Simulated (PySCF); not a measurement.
**C₆H₈ (SMILES CC#CC1CC1): density, localisation and related maps**

Input file:

```
{"job": {"kind": "nmr", "xc": "PBE0", "basis": "pcSseg-1", "pop": false}, "charge": 0, "multiplicity": 1}
C      2.518000     0.467000    -0.380400
C      1.227800    -0.075700     0.201600
C      0.214800    -0.303000     0.849200
C     -1.131000    -0.682200     1.206800
C     -1.554900    -2.048300     0.951400
C     -2.065400    -0.911700     0.057100
H      2.559100     1.522000    -0.027100
H      3.348800    -0.136200    -0.210200
H      2.335700     0.590200    -1.473400
H     -1.485800    -0.057800     2.023500
H     -2.392600    -2.495500     1.480600
H     -0.764300    -2.737700     0.569300
H     -1.676200    -0.705300    -0.904800
H     -3.146800    -0.600300     0.218200
```

Launched as:

```sh
OMP_NUM_THREADS=1 python probes_run.py task.json out
```

Geometry: GFN2-xTB, MD frame at 250 fs, 400 K.

These are results of PySCF, PBE0/pcSseg-1, SCF density, gas phase, non-relativistic, not measurements.

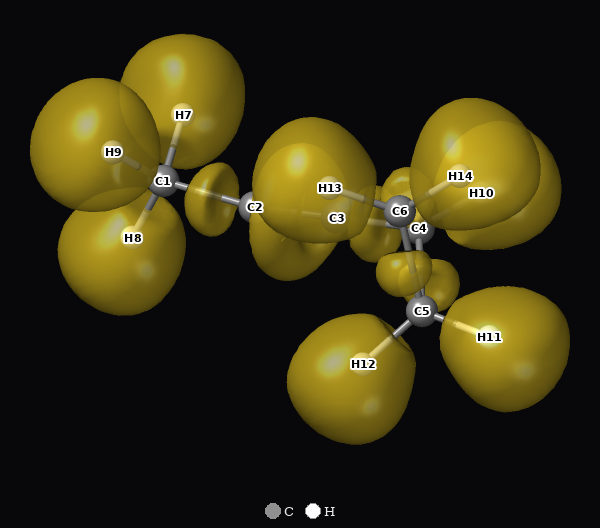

Figure 1. Isosurface of the ELF at 0.8 (yellow), seen at an oblique angle. Only the valence region is drawn (cores and ρ < 0.01 e/Å³ removed).

Q: Identify the bonds, lone pairs and shells in this picture.

A: The surface consists of six regions between bonded C–C atoms (shared pairs) and eight regions around hydrogen nuclei.


C–C (1.22 Å): the ELF peaks at about 0.85 between the atoms: a multiple bond. C–H (1.04 Å): the ELF climbs to about 1 towards the hydrogen, as it does in any bond to H; a covalent bond by its length.

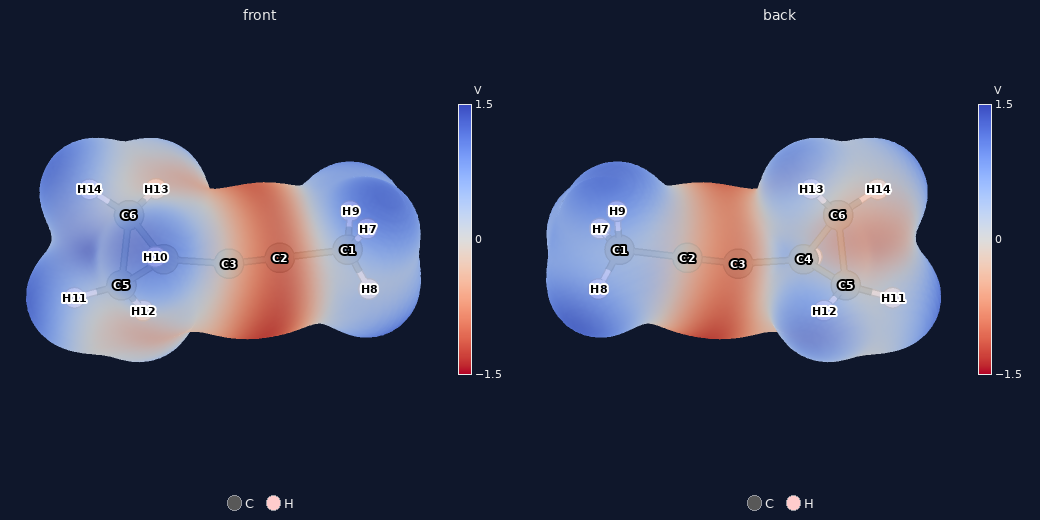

Figure 2. The electrostatic potential painted on the density surface at 0.004 e/bohr³, seen from the front and from behind; red is negative and blue positive.

Q: Which sites attract a positive test charge, and which a negative one?

A: A positive charge is drawn to the negative regions and a negative charge to the positive ones. The most negative region (about −1.2 V) lies over C2 and C3, the most positive (about +1.2 V) over H7, H8 and H11.

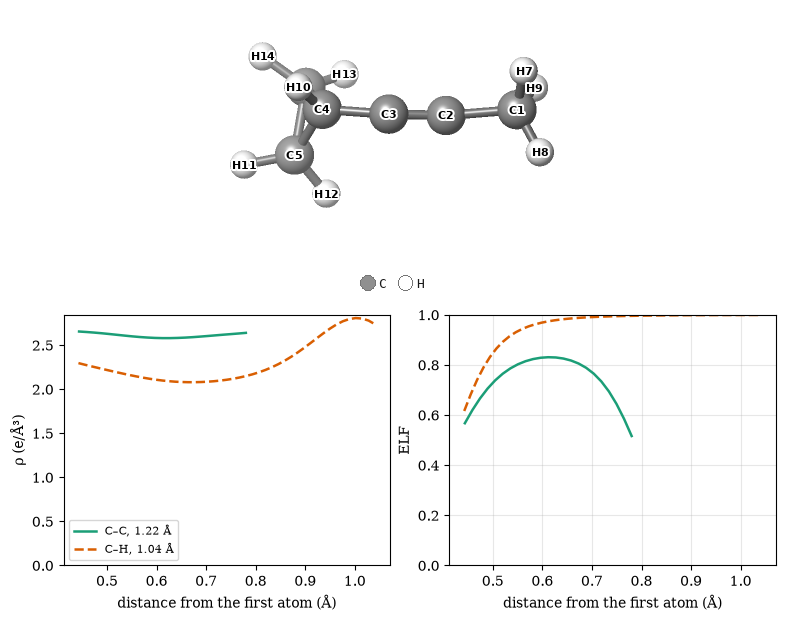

Figure 3. Electron density and electron localisation function along straight lines between neighbouring atoms. The curves leave out the atomic cores. The structure is drawn too.

Q: What can be read from the curves?

A: C–C (1.22 Å): the density is about 2.6 e/Å³ at the midpoint; the ELF peaks at about 0.85 between the atoms: a short, multiple covalent bond.
C–H (1.04 Å): the density is about 2.2 e/Å³ at the midpoint; the ELF climbs to about 1 towards the hydrogen; a covalent bond by its length.

Run time: the PBE0/pcSseg-1 NMR shielding run behind this (14 atoms in its input) needed 28 s (wall time) on one thread of Arm Neoverse N1, with a peak memory of 0.69 GiB. The host was shared with other jobs, which can slow a run.
